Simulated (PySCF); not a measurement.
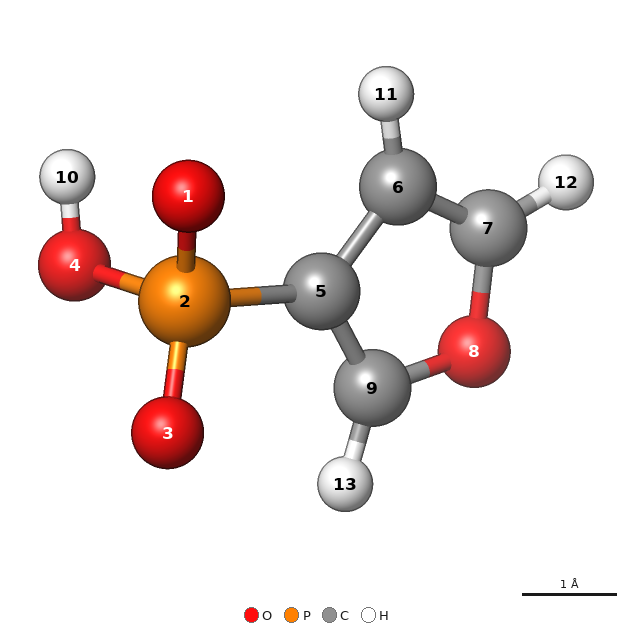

The view is orthographic, and the bar gives the scale. The species has charge −1 and is a spin singlet. The computed structure is the end point of a GFN2-xTB optimisation. No frequency run is at hand to confirm it as a minimum.

Write Cartesian coordinates in Å in the frame of the picture: x to the right, y up, z towards the viewer, origin at the mean of the atomic positions.

```xyz
13
C4H4O4P
O   -1.31   0.85   2.16
P   -1.35  -0.28   1.18
O   -1.53  -1.69   1.60
O   -2.52   0.11   0.06
C    0.12  -0.17   0.07
C    0.94   0.95  -0.22
C    1.91   0.50  -1.06
O    1.75  -0.82  -1.32
C    0.66  -1.21  -0.61
H   -2.60   1.05   0.18
H    0.81   1.94   0.16
H    2.74   0.99  -1.54
H    0.37  -2.24  -0.67
```

Time and hardware: the TDDFT CAM-B3LYP/def2-SVPD run behind this (13 atoms in its input) needed 2.4 min of wall time on one thread (processor not recorded).
